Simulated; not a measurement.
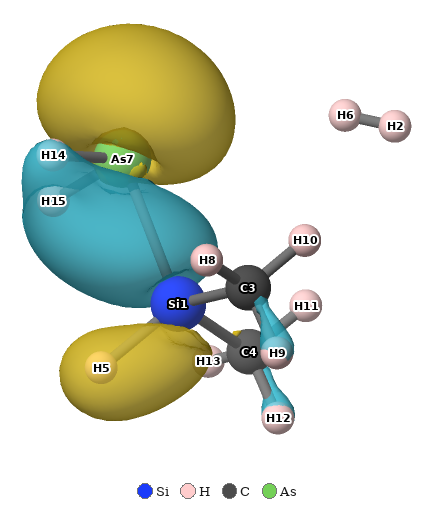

Figure 1: C₂H₉AsSi···H₂. The HOMO at ±0.1 Å⁻³ᐟ² (yellow and cyan are the two phases), seen from one side.

The product side of a reaction path; geometry: PBE0-D4/def2-TZVP.

Level of theory: RKS PBE0-D4/def2-TZVPP.

```xyz
15

Si   -0.1055    0.0907   -0.8385
H     0.3425   -0.3837    3.2852
C    -1.3850    1.1303    0.0491
C    -0.2775   -1.7209   -0.3977
H    -0.2681    0.2583   -2.3111
H     0.8549   -0.1125    2.8138
As    2.0445    0.8174   -0.1468
H    -1.2861    2.1862   -0.2125
H    -2.3947    0.8093   -0.2211
H    -1.2775    1.0373    1.1326
H    -0.1478   -1.8733    0.6765
H    -1.2677   -2.0913   -0.6766
H     0.4675   -2.3264   -0.9188
H     1.9561    2.1030   -0.9570
H     2.7444    0.0758   -1.2769
```

What is the character of this orbital?

It lies mainly on As7 (about 65 %) and Si1 (about 15 %); largely a lone pair of As7. Its energy is −7.09 eV.

The PBE0-D4/def2-TZVPP run behind this (15 atoms in its input) took 6.5 s (wall time) on 8 threads of Intel Xeon at 2.5 GHz. Command: `dft run in.yaml --threads 8 --pin off --events-out ev --progress --plain --max-ram 19148MiB`. The host was shared, so the time is rough. The program was a development build.
